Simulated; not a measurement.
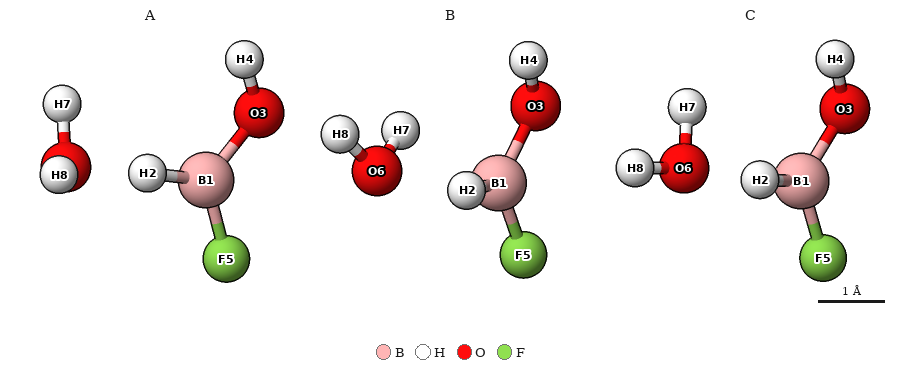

3 geometries from one relaxation of BH₄O₂F, in shuffled order. The picture is a ball-and-stick view, seen at a tilt.

The run was meant to prepare an end point of a later path (reaction) calculation, from a guessed geometry; whether the relaxed structure still is that end point isn't judged here.

All numbers below come from RKS PBE/def2-SVP. Settings: no spin polarisation; force threshold 0.03 eV/Å; at most 50 steps.

Put them in the order of the run, from the start to the converged end.

Answer. A, C, B. They are steps 0, 9, 22, at +2.84 kcal/mol, +0.76 kcal/mol relative to the last. Over 17 accepted moves (22 points after the start) the energy falls by 2.84 kcal/mol. The largest force component goes from 0.62 to 0.027 eV/Å. The line search rejected the trial steps at points 2, 6, 10, 15, 17 of the run, counted from 0. The atom that moves furthest after the best rigid fit is H7 (0.74 Å). Largest moves by element: H 0.74 Å, O 0.42 Å, F 0.27 Å, B 0.14 Å. Among the contacts that change: B1–O6 2.608 → 2.141 Å, B1–O3 1.361 → 1.384 Å, B1–H2 1.206 → 1.224 Å, O6–H8 0.991 → 0.977 Å.

The PBE/def2-SVP relaxation behind this (8 atoms in its input) took 34 s (wall time) on 2 threads of Intel Xeon Platinum 8259CL (Skylake/Cascade Lake), with a peak memory of 0.15 GiB. The host was shared, so the time is rough. The program was a development build.
